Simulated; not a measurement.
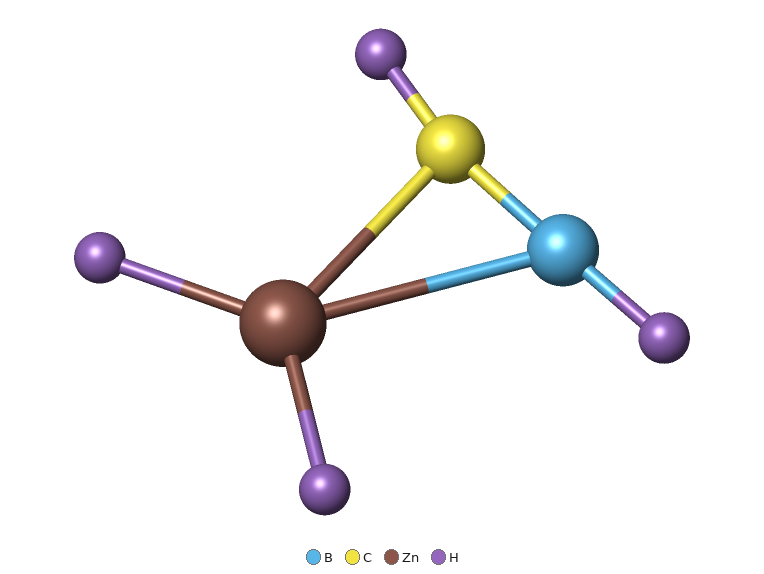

State: charge −1, singlet. Computed geometry: PBE0-D4/def2-TZVPD optimisation. No frequency run is at hand to confirm it as a minimum. Level of theory: RKS PBE0-D4/def2-TZVPPD.

Q: Estimate the dispersion correction.

A: −12.8 kJ/mol.

Q: What is the HOMO energy (Kohn–Sham orbital)?

A: −1.82 eV.

Timing: the PBE0-D4/def2-TZVPPD run behind this (7 atoms in its input) took 5.5 s of wall time on 2 threads of Intel Xeon Platinum 8259CL. The host was shared with other jobs. The program was a development build.
